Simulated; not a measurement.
# GeH2 (model cell, started as rutile): following an unstable mode, part 2 of 2

Aim: this structure of GeH2 (model cell, started as rutile) is to be tested for unstable modes, and one is followed downhill.

DFT PBEsol, scalar-relativistic, plane waves, PAW.

So far, highest frequency on the path or at a solved wavevector (cm⁻¹): step 2 (the dispersion) 1121. Also lowest frequency on the path (cm⁻¹): step 2 -829.

The structure was built from a prototype and need not be the compound's stable phase.

### Step 4. The mode frozen in, largest atomic shift 0.45 Å

The atoms are moved along the unstable eigenvector, the largest shift by 0.45 Å, with the cell fixed.

The input, input.yaml:

```yaml
crystal:
  lattice:
    - [4.3161536403, 0.0, 3.2501309717]
    - [4.3161536403, 0.0, -3.2501309717]
    - [0.0, 4.3161536403, 3.2501309717]
  atoms:
    - { symbol: Ge, position: [-0.000305674, 0.0, 0.000305674] }
    - { symbol: Ge, position: [0.500305674, 0.5, -0.000305674] }
    - { symbol: Ge, position: [0.25, 0.250305674, 0.500305674] }
    - { symbol: Ge, position: [0.75, 0.749694326, 0.499694326] }
    - { symbol: H, position: [-0.0583206454, 0.3781843745, 0.2993903112] }
    - { symbol: H, position: [0.5583206454, 0.7410696658, 0.3198637292] }
    - { symbol: H, position: [0.0787940633, 0.6218156255, 0.6801362708] }
    - { symbol: H, position: [0.4212059367, 0.2589303342, 0.7006096888] }
    - { symbol: H, position: [0.6281843745, 0.1712059367, 0.1801362708] }
    - { symbol: H, position: [-0.0089303342, 0.8287940633, 0.2006096888] }
    - { symbol: H, position: [0.8718156255, 0.3083206454, 0.7993903112] }
    - { symbol: H, position: [0.5089303342, 0.6916793546, 0.8198637292] }
kpoints:
  mp_grid: { grid: [8, 8, 8] }
hamiltonian:
  xc: pbesol
scf:
  occupations: { method: methfessel_paxton, width: 0.15 }
output:
  forces: true
  stress: true
  eigenvalues: true
```

The run is started by

```sh
dft run input.yaml --threads 8 --pin off --max-ram 14336MiB --backend cpu --events-out ev --progress --plain --runs-dir out
```

Numbers of over 12 decimals in the logs are rounded to 6 here.

The program printed:

```text
[...]
Crystal: 12 atoms, lattice volume = 121.095 Å³
Basis set: ecut = 420 eV, 2323 PW (Γ), exchange–correlation on 80×80×80 points (8 copies of the dense FFT grid, shifted against one another)
Bands: 44, of which v1, the nominal top of the filled ones, is band 32 counted from 1 (31 counted from 0)
Symmetry: 8 space group operations
[...]
k-points: 59 of 512 (time reversal used)
[...]
k-point 0: bands = [... 28 lower, 2.4019, 2.4019, 3.6846, 4.9775, 7.8184, 8.3865, 9.0669, 9.6729, ... 7 higher]
  k-point 1: bands = [... 28 lower, 2.9055, 2.9882, 3.8550, 5.1953, 7.8443, 7.9433, 9.0331, 9.4131, ... 7 higher]
  k-point 2: bands = [... 28 lower, 3.7180, 3.9995, 4.2606, 5.7391, 7.2152, 7.8383, 8.2374, 9.6759, ... 7 higher]
  k-point 58: bands = [... 28 lower, 3.0849, 3.0849, 6.1162, 6.1162, 9.6553, 9.6553, 10.7798, 10.7798, ... 7 higher]
[key lines of the parts left out:]
SCF converged after 7 iterations
Free energy (F): -17134.046084 eV
Fermi energy:    6.615969 eV
P = ⅓ Tr σ = 6.6430 GPa (66.430 kbar)
```

Wall time 3.5 s (8 threads of Arm Neoverse V2, shared host); peak memory 0.62 GiB; 26 s of CPU time.

Numbers from this step:

- pressure: 6.643 GPa
- gap on the k-mesh: 0.1973 eV
- energy from the undistorted cell: -45.80 meV/atom

The energy, extrapolated to zero smearing, is -45.80 meV/atom against the undistorted cell.

The run ends at a pressure of 6.64 GPa, with forces up to 0.58 eV/Å.

### Step 5. Energy along the mode, all amplitudes (two of the runs are shown above)

An imaginary frequency means negative curvature, so the energy should fall and then rise again as anharmonic terms take over.

Numbers from this step:

* depth at the lowest point sampled: 45.80 meV/atom
* largest atomic shift at that point: 0.45 Å

Energy from the parent against largest atomic shift:

```
largest atomic shift (Å)  energy from the parent (meV/atom)
                   0.000                                  0
                   0.040                              -1.00
                   0.080                              -3.79
                   0.140                              -11.1
                   0.220                              -24.1
                   0.320                              -40.8
                   0.450                              -45.8
                   0.600                               15.8
```

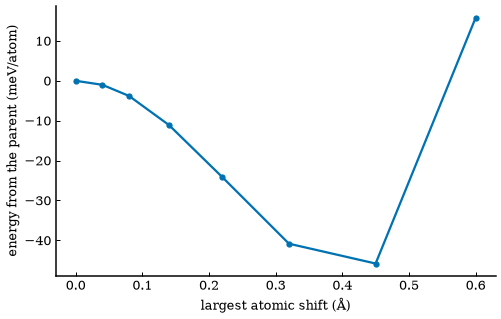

Energy from the parent, plotted against largest atomic shift.

Displacement at unit largest shift by atom:

```
atom   x (Å)   y (Å)   z (Å)   size
 Ge1  -0.003   0.003   0.000  0.004
 Ge2   0.003  -0.003   0.000  0.004
 Ge3   0.003   0.003   0.000  0.004
 Ge4  -0.003  -0.003   0.000  0.004
  H5   0.098  -0.098  -0.990  1.000
  H6  -0.098   0.098   0.990  1.000
  H7   0.098  -0.098   0.990  1.000
  H8  -0.098   0.098  -0.990  1.000
  H9  -0.098  -0.098   0.990  1.000
 H10   0.098   0.098  -0.990  1.000
 H11  -0.098  -0.098  -0.990  1.000
 H12   0.098   0.098   0.990  1.000
```

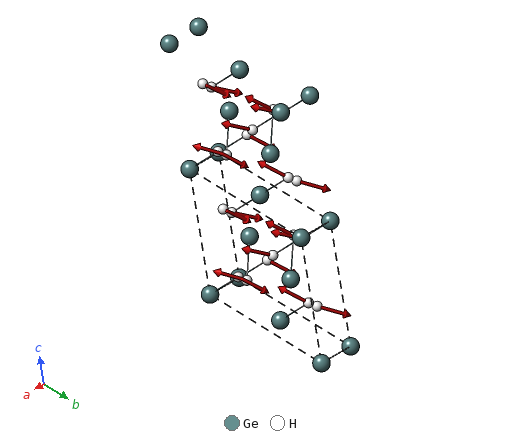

Displacement at unit largest shift as arrows, the longest 1.000 Å. Bonds to atoms that aren't drawn are left out. 1×1×2 cells are drawn. Some periodic images of atoms are drawn too.

The lowest of the steps tried is at 0.45 Å, 45.8 meV/atom below the parent; the bottom of the well need not coincide with a step.

### Step 6. Relaxing from the distorted cell

Starting from the lowest point found, all atoms and the cell are let go, so that strain and other modes of the same symmetry can join in.

Changes to input.yaml since step 4:

```diff
@@ -28 +28,6 @@
   eigenvalues: true
+relax:
+  adjacent_minimum: "off"
+  f_tol: 0.002
+  max_steps: 120
+  cell: { stress_tol: 0.03 }
```

The program printed:

```text
[...]
Crystal: 12 atoms, lattice volume = 121.095 Å³
Basis set: ecut = 420 eV, 2323 PW (Γ), exchange–correlation on 80×80×80 points (8 copies of the dense FFT grid, shifted against one another)
Bands: 44, of which v1, the nominal top of the filled ones, is band 32 counted from 1 (31 counted from 0)
Symmetry: 8 space group operations
[...]
k-points: 59 of 512 (time reversal used)
[...]
SCF iter   1: F=—  HF=-17134.062160 eV  |F-HF|=—  |Δ(HF+E_count)|=         —  Δρ=6.83e-3  dr2=4.86e-2  ethr=1.77e-3  ⟨swp⟩=5.7  Hψ=10053  notcnv=0  defer=30
[...]
SCF iter   7: F=-17134.046084 eV  HF=-17134.046084 eV  |F-HF|=1.62e-9  |Δ(HF+E_count)|=   1.37e-8  S|Δr|=    0.00e0  Δρ=1.76e-6  dr2=2.85e-9  ethr=1.34e-10  ⟨swp⟩=4.0  Hψ=7289  notcnv=0
SCF 1 converged in 7 iterations: F = -17134.046084 eV  dr2 = 2.85e-9
[...]
relax step   1: F+E_penalty+E_count = -17134.04608424 eV  Δ(F+E_penalty+E_count) = +0.000e0 eV  max|allowed force component| = 4.130e-1 eV/Å  Δτ_max = 0.0000 Å  P = +6.643 GPa  Ω = 121.095 Å³  (7 SCF iters, dr2 threshold 1.00e-7 eV, accepted)
Crystal: 12 atoms, lattice volume = 128.465 Å³
Basis set: ecut = 420 eV, 2531 PW (Γ), exchange–correlation on 80×80×80 points (8 copies of the dense FFT grid, shifted against one another)
[...]
SCF iter   6: F=-17134.420121 eV  HF=-17134.420121 eV  |F-HF|=5.93e-8  |Δ(HF+E_count)|=   5.77e-7  S|Δr|=    0.00e0  Δρ=7.12e-6  dr2=7.09e-8  ethr=1.87e-9  ⟨swp⟩=6.1  Hψ=11017  notcnv=0
WARN: on these k-points the computed levels leave a gap of 0.4772 eV at the electron count, 3.2 widths of the methfessel_paxton smearing (0.1500 eV); against the step filling of these same bands (every level under the gap full, every level over it empty) smearing changes F+E_penalty+E_count by +0.107 meV and its σ→0 estimate by -0.088 meV; at least one of the two is larger in size than the energy tolerance (0.100 meV [...]
SCF 2 converged in 6 iterations: F = -17134.420121 eV  dr2 = 7.09e-8
[...]
relax step   2: F+E_penalty+E_count = -17134.42012111 eV  Δ(F+E_penalty+E_count) = -3.740e-1 eV  max|allowed force component| = 1.605e-1 eV/Å  Δτ_max = 0.0354 Å  P = +1.928 GPa  Ω = 128.465 Å³  energy of the carried Pulay correction = -5.904e-3 eV  (6 SCF iters, dr2 threshold 1.20e-6 eV, accepted)
Crystal: 12 atoms, lattice volume = 130.422 Å³
Basis set: ecut = 420 eV, 2563 PW (Γ), exchange–correlation on 80×80×80 points (8 copies of the dense FFT grid, shifted against one another)
[...]
SCF iter   5: F=-17134.556383 eV  HF=-17134.556383 eV  |F-HF|=3.94e-7  |Δ(HF+E_count)|=   1.16e-5  S|Δr|=    0.00e0  Δρ=2.44e-5  dr2=7.43e-7  ethr=1.87e-9  ⟨swp⟩=6.3  Hψ=11786  notcnv=0
SCF 3 converged in 5 iterations: F = -17134.556383 eV  dr2 = 7.43e-7
relax step   3: F+E_penalty+E_count = -17134.55638340 eV  Δ(F+E_penalty+E_count) = -1.363e-1 eV  max|allowed force component| = 1.096e-1 eV/Å  Δτ_max = 0.0663 Å  P = -0.294 GPa  Ω = 130.422 Å³  energy of the carried Pulay correction = -7.413e-3 eV  (5 SCF iters, dr2 threshold 1.20e-6 eV, accepted)
[... from here on, the SCF cycles and remarks between the steps are left out ...]
relax step   4: F+E_penalty+E_count = -17134.60683464 eV  Δ(F+E_penalty+E_count) = -5.045e-2 eV  max|allowed force component| = 1.565e-1 eV/Å  Δτ_max = 0.1078 Å  P = +0.970 GPa  Ω = 127.862 Å³  energy of the carried Pulay correction = -5.433e-3 eV  (7 SCF iters, dr2 threshold 1.20e-6 eV, accepted)
relax step   5: F+E_penalty+E_count = -17134.62621689 eV  Δ(F+E_penalty+E_count) = -1.938e-2 eV  max|allowed force component| = 2.989e-2 eV/Å  Δτ_max = 0.0463 Å  P = -0.302 GPa  Ω = 129.176 Å³  energy of the carried Pulay correction = -6.455e-3 eV  (5 SCF iters, dr2 threshold 1.20e-6 eV, accepted)
relax step   6: F+E_penalty+E_count = -17134.62886120 eV  Δ(F+E_penalty+E_count) = -2.644e-3 eV  max|allowed force component| = 1.276e-2 eV/Å  Δτ_max = 0.0082 Å  P = -0.026 GPa  Ω = 128.507 Å³  energy of the carried Pulay correction = -5.936e-3 eV  (5 SCF iters, dr2 threshold 5.41e-7 eV, accepted)
relax step   7: F+E_penalty+E_count = -17134.62950971 eV  Δ(F+E_penalty+E_count) = -6.485e-4 eV  max|allowed force component| = 1.671e-3 eV/Å  Δτ_max = 0.0038 Å  P = -0.015 GPa  Ω = 128.265 Å³  energy of the carried Pulay correction = -5.748e-3 eV  (5 SCF iters, dr2 threshold 3.86e-8 eV, accepted)
relax step   8: F+E_penalty+E_count = -17134.62971226 eV  Δ(F+E_penalty+E_count) = -2.025e-4 eV  max|allowed force component| = 1.669e-3 eV/Å  Δτ_max = 0.0027 Å  P = +0.021 GPa  Ω = 128.004 Å³  energy of the carried Pulay correction = -5.545e-3 eV  (7 SCF iters, accepted)
relax step   9: F+E_penalty+E_count = -17134.65380751 eV  Δ(F+E_penalty+E_count) = -2.410e-2 eV  max|allowed force component| = 2.001e-3 eV/Å  Δτ_max = 0.0000 Å  P = +0.258 GPa  Ω = 128.004 Å³  stress off target by 6.56e-1 GPa  SCF on the basis re-selected at this cell (its energy is not comparable with the rows above)  (7 SCF iters)
relax step  10: F+E_penalty+E_count = -17134.65607909 eV  Δ(F+E_penalty+E_count) = -2.272e-3 eV  max|allowed force component| = 2.238e-3 eV/Å  Δτ_max = 0.0079 Å  P = +0.049 GPa  Ω = 128.642 Å³  energy of the carried Pulay correction = -4.775e-4 eV  (4 SCF iters, dr2 threshold 1.08e-6 eV, accepted)
relax step  11: F+E_penalty+E_count = -17134.65620867 eV  Δ(F+E_penalty+E_count) = -1.296e-4 eV  max|allowed force component| = 1.077e-2 eV/Å  Δτ_max = 0.0084 Å  P = +0.083 GPa  Ω = 128.693 Å³  energy of the carried Pulay correction = -5.031e-4 eV  (5 SCF iters, dr2 threshold 5.16e-8 eV, accepted)
relax step  12: F+E_penalty+E_count = -17134.65622437 eV  Δ(F+E_penalty+E_count) = -1.570e-5 eV  max|allowed force component| = 4.736e-4 eV/Å  Δτ_max = 0.0024 Å  P = -0.000 GPa  Ω = 128.792 Å³  energy of the carried Pulay correction = -5.847e-4 eV  (5 SCF iters, dr2 threshold 2.67e-8 eV, accepted)
[...]
SCF iter   7: F=-17134.656883 eV  HF=-17134.656883 eV  |F-HF|=0.00e0  |Δ(HF+E_count)|=  1.46e-11  S|Δr|=    0.00e0  Δρ=4.19e-8  dr2=3.07e-12  ethr=1.00e-12  ⟨swp⟩=4.1  Hψ=7381  notcnv=0
SCF 13 converged in 7 iterations: F = -17134.656883 eV  dr2 = 3.07e-12
relax step  13: F+E_penalty+E_count = -17134.65688293 eV  Δ(F+E_penalty+E_count) = -6.586e-4 eV  max|allowed force component| = 4.921e-4 eV/Å  Δτ_max = 0.0000 Å  P = -0.003 GPa  Ω = 128.792 Å³  stress off target by 5.64e-3 GPa  SCF on the basis re-selected at this cell (its energy is not comparable with the rows above)  (7 SCF iters)
[...]
SCF converged after 7 iterations
[...]
Free energy (F): -17134.656883 eV
[...]
Internal energy: -17134.659834 eV  (E = F + TS)
E sigma→0 (E₀):  -17134.657621 eV
Entropy (-TS):   0.002951 eV (0.246 meV/atom)
Fermi energy:    5.602373 eV
[...]
--- Forces (eV/Å), atoms counted from 1 ---
  atom   1  Ge    -0.00030757     0.00030757     0.00000000
  atom   2  Ge     0.00030757    -0.00030757     0.00000000
  atom   3  Ge     0.00030757     0.00030757     0.00000000
  atom   4  Ge    -0.00030757    -0.00030757    -0.00000000
  atom   5  H      0.00028374     0.00043067    -0.00049206
  atom   6  H      0.00043067     0.00028374     0.00049206
  atom   7  H     -0.00043067    -0.00028374     0.00049206
  atom   8  H     -0.00028374    -0.00043067    -0.00049206
  atom   9  H      0.00043067    -0.00028374     0.00049206
  atom  10  H      0.00028374    -0.00043067    -0.00049206
  atom  11  H     -0.00028374     0.00043067    -0.00049206
  atom  12  H     -0.00043067     0.00028374     0.00049206
  max |Σ_I F_I| component: 6.13e-17 eV/Å
--- Stress (GPa, compression-positive) ---
       -0.001662      -0.000000       0.000000
       -0.000000      -0.001662       0.000000
       -0.000000       0.000000      -0.005643
  P = ⅓ Tr σ = -0.0030 GPa (-0.030 kbar)
--- Band table (eV; the first three rows and the last of 59) ---
  k-point 0: bands = [... 28 lower, 1.8047, 2.4257, 2.4257, 3.9543, 5.1071, 8.2889, 8.8033, 9.2323, ... 8 higher]
  k-point 1: bands = [... 28 lower, 2.0484, 2.7303, 2.8717, 4.2395, 5.3512, 8.0505, 8.5470, 9.0045, ... 8 higher]
  k-point 2: bands = [... 28 lower, 2.6556, 3.5203, 3.6299, 4.8810, 6.0489, 7.3952, 7.4121, 8.1799, ... 8 higher]
  k-point 58: bands = [... 28 lower, 3.3214, 3.3214, 4.9224, 4.9224, 7.4524, 7.4524, 9.6260, 9.6260, ... 8 higher]
--- Relaxed structure (11 steps of the walk, 11 accepted, 2 SCFs on fresh bases) ---
  F+E_penalty+E_count = -17134.65688293 eV   max|allowed force component| = 4.921e-4 eV/Å   (the final SCF, on the basis selected at the relaxed cell)
  cell:  # Å, volume = 128.7915 Å³
    - [4.155515, 0, 3.729131]
    - [4.155515, 0, -3.729131]
    - [0, 4.155515, 3.729131]
  atoms:
    - { symbol: Ge, position: [0.014003, 0, -0.014003] }
    - { symbol: Ge, position: [0.485997, 0.500000, 0.014003] }
    - { symbol: Ge, position: [0.250000, 0.235997, 0.485997] }
    - { symbol: Ge, position: [0.750000, 0.764003, 0.514003] }
    - { symbol: H, position: [-0.054271, 0.401772, 0.271141] }
    - { symbol: H, position: [0.554271, 0.716870, 0.347501] }
    - { symbol: H, position: [0.130631, 0.598228, 0.652499] }
    - { symbol: H, position: [0.369369, 0.283130, 0.728859] }
    - { symbol: H, position: [0.651772, 0.119369, 0.152499] }
    - { symbol: H, position: [-0.033130, 0.880631, 0.228859] }
    - { symbol: H, position: [0.848228, 0.304271, 0.771141] }
    - { symbol: H, position: [0.533130, 0.695729, 0.847501] }
```

It took 49 s on 8 threads; peak memory 0.72 GiB; 6.2 min of CPU time.

Step by step:

```
step  energy less that of the first step (eV)  largest force component (eV/Å)  pressure (GPa)  volume (Å³)
   1                                   0.0000                          0.4130            6.64       121.09
   2                                  -0.3740                          0.1605            1.93       128.47
   3                                  -0.5103                          0.1096           -0.29       130.42
   4                                  -0.5608                          0.1565            0.97       127.86
   5                                  -0.5801                          0.0299           -0.30       129.18
   6                                  -0.5828                          0.0128           -0.03       128.51
   7                                  -0.5834                          0.0017           -0.01       128.27
   8                                  -0.5836                          0.0017            0.02       128.00
  9*                                  -0.6077                          0.0020            0.26       128.00
  10                                  -0.6100                          0.0022            0.05       128.64
  11                                  -0.6101                          0.0108            0.08       128.69
  12                                  -0.6101                          0.0005            0.00       128.79
 13*                                  -0.6108                          0.0005            0.00       128.79
```

Relaxation steps marked * repeat the geometry before them on a plane-wave basis chosen anew for their cell, so energy and pressure can jump there.

Forces are held to the 8 operations that the run works with; a distortion that breaks them can't arise in this run.

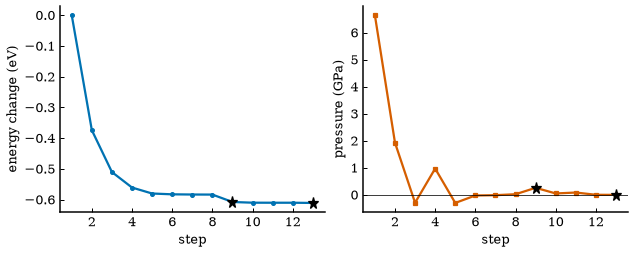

Energy and pressure along the relaxation. Stars mark steps on a basis chosen anew.

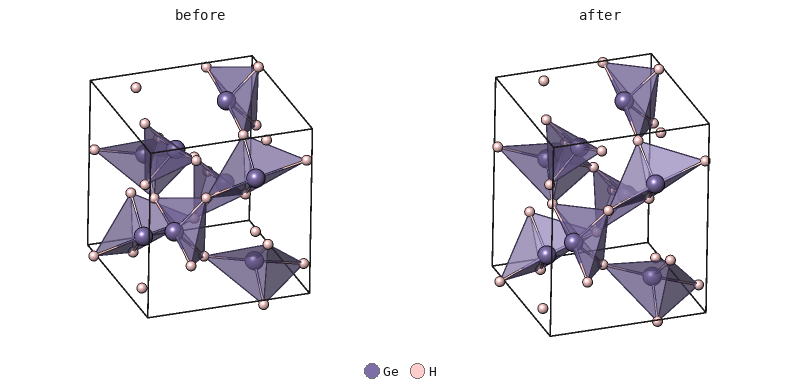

Before and after, at one scale. Bonds to atoms that aren't drawn are left out.

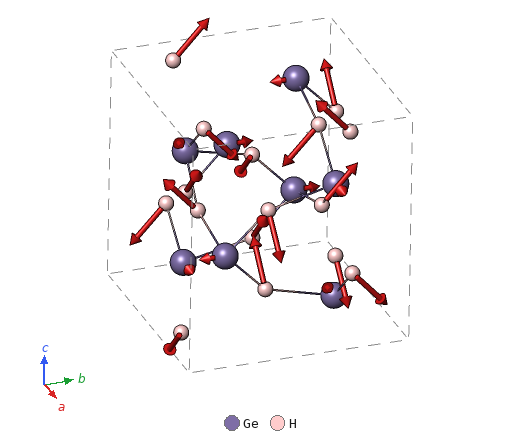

Displacements in the relaxation, exaggerated, measured against the changing cell; the longest in the cell stands for 0.24 Å. Bonds to atoms that aren't drawn are left out.

```
     cell as run  before   after   change
           a (Å)   5.403   5.583   +3.3 %
           b (Å)   5.403   5.583   +3.3 %
           c (Å)   5.403   5.583   +3.3 %
           α (°)  111.21  116.49   +4.7 %
           β (°)   68.79   63.51   -7.7 %
           γ (°)   73.96   83.81  +13.3 %
volume (Å³/atom)   10.09   10.73   +6.4 %
```

The atoms that moved most (Å, as changes of fractional coordinates times the final cell):

```
atom      dx      dy      dz  length
 H11  -0.115  -0.117  -0.178   0.242
  H6  -0.117   0.115   0.178   0.242
  H7   0.117  -0.115   0.178   0.242
  H5   0.115  -0.117  -0.178   0.242
  H9  -0.117  -0.115   0.178   0.242
 H12   0.117   0.115   0.178   0.242
  H8  -0.115   0.117  -0.178   0.242
 H10   0.115   0.117  -0.178   0.242
```

Final coordinates:

```
Ge H
1.0
     4.15551    0.00000    3.72913
     4.15551    0.00000   -3.72913
     0.00000    4.15551    3.72913
Ge H
4 8
Direct
  0.01400 0.00000 0.98600
  0.48600 0.50000 0.01400
  0.25000 0.23600 0.48600
  0.75000 0.76400 0.51400
  0.94573 0.40177 0.27114
  0.55427 0.71687 0.34750
  0.13063 0.59823 0.65250
  0.36937 0.28313 0.72886
  0.65177 0.11937 0.15250
  0.96687 0.88063 0.22886
  0.84823 0.30427 0.77114
  0.53313 0.69573 0.84750
```

Numbers from this step:

```
pressure          : -0.002989 GPa
volume per atom   : 10.73 Å³
gap on the k-mesh : 0 eV
```

The distorted start has space group I-42d; the relaxation ends in I-42d.

### Step 7. What came out

```yaml
unstable_mode_of_the_parent: q = (-0.5, -0.5, -0.5), 786i cm⁻¹
depth_at_the_lowest_point_sampled: 45.8 meV/atom
largest_atomic_shift_at_that_point: 0.45 Å
space_group_reached_within_0p01_a: I-42d
energy_gained_over_the_parent_first_relaxation_on_the_mesh_of_the_frozen_mode: 96.7 meV/atom
volume_per_atom_phase_reached: 10.7 Å³
```

Along this mode the structure falls into I-42d, 96.7 meV/atom below the parent. At the parent's cell the well is 45.80 meV/atom deep on the steps tried, with its lowest point at a shift of 0.45 Å. Relaxing atoms and cell changes the gain by +50.92 meV/atom against the lowest step (energies at zero smearing). The modes of the phase reached were not computed on this path. Of the 6 patterns followed to their end from this parent, this one ends 24.5 meV/atom above the lowest, P4_12_12. Each path keeps the symmetry of its pattern, so a lower phase may lie along a pattern not tried. The q mesh stands for a supercell only 6.5 Å across, so branches between the solved wavevectors are rough. With no gap, or one that is small against the smearing, the frequencies hang on the k mesh and the smearing, most of all near Kohn anomalies. The starting cell was built on a prototype and not taken from a measurement, so the phase need not exist.

[Logs are printed without paths, hosts, clocks, repeated set-up lines and the standing remarks that a program may print on its own settings, such as how far it seeks lower states.]

[Hosts, paths, dates, database ids (printed as entryN), source tags and the programs' standing remarks are cut or masked in the printed files.]
